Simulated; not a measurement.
## Ligand exchange: Sn(CH3)3Cl + C2H4FI → Sn(CH3)3I + C2H4ClF

Species: Sn(CH3)3Cl, singlet; C2H4FI `CC(F)I`, singlet; Sn(CH3)3I (iodotrimethylstannane), singlet; C2H4ClF (1-chloro-1-fluoroethane) `CC(F)Cl`, singlet. The partners trade Cl for I: Sn–Cl and C–I bonds give way to Sn–I and C–Cl.

Shapes, held fixed at every level: PBE0-D4/def2-TZVP. Programs: an electronic-structure code. The zero-point and thermal change to 298 K, harmonic and unscaled (PBE0-D4/def2-TZVP), is +1.5 kJ/mol.

| level | kind | ΔH(298 K) (kJ/mol) | less CCSD(T)/def2-TZVPP |
| --- | --- | --- | --- |
| HF/def2-TZVPP | Hartree–Fock | -22.2 | -9.8 |
| SPW92/def2-TZVPP | LDA | -17.8 | -5.4 |
| B3LYP-D4/def2-TZVPP | global hybrid | -11.7 | +0.7 |
| r2SCAN0-D4/def2-TZVPP | global hybrid | -18.4 | -6.0 |
| MP2/def2-SVP | perturbation theory | -27.2 | -14.8 |
| CCSD/def2-SVP | coupled cluster or CI | -26.0 | -13.6 |
| CCSD/def2-TZVPP | coupled cluster or CI | -13.7 | -1.3 |
| CCSD(T)/def2-TZVPP | coupled cluster or CI | -12.4 | 0.0 |

The highest level, CCSD(T)/def2-TZVPP, gives ΔH(298 K) = -12.4 kJ/mol; the levels span -27.2 to -11.7. The column of differences is taken from that level and isn't an error. No measured value is set beside it here. For atoms past krypton def2 sets carry core potentials with scalar relativity. Outer-core shells of I, Sn are correlated in most correlated rows, in sets that cover them unevenly.

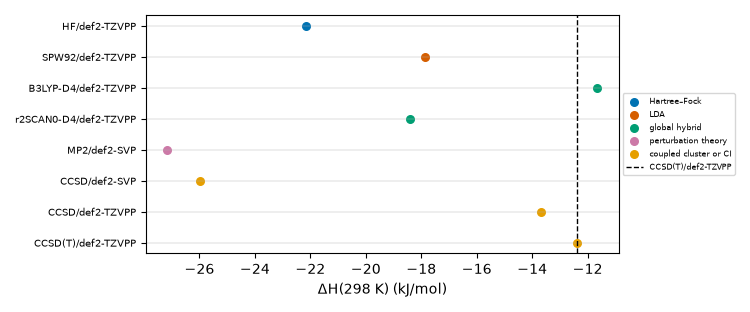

The values of the table, level by level.

Cost: 24 timed runs behind this (inputs of 8 to 14 atoms) took 1.2 s to 4.2 min of wall time each (median 10 s), on 2 threads of AMD EPYC 7R13 (where recorded), plus one NVIDIA H100 GPU for 12 of the runs. Some hosts and some GPUs were shared with other jobs. The program was a development build.
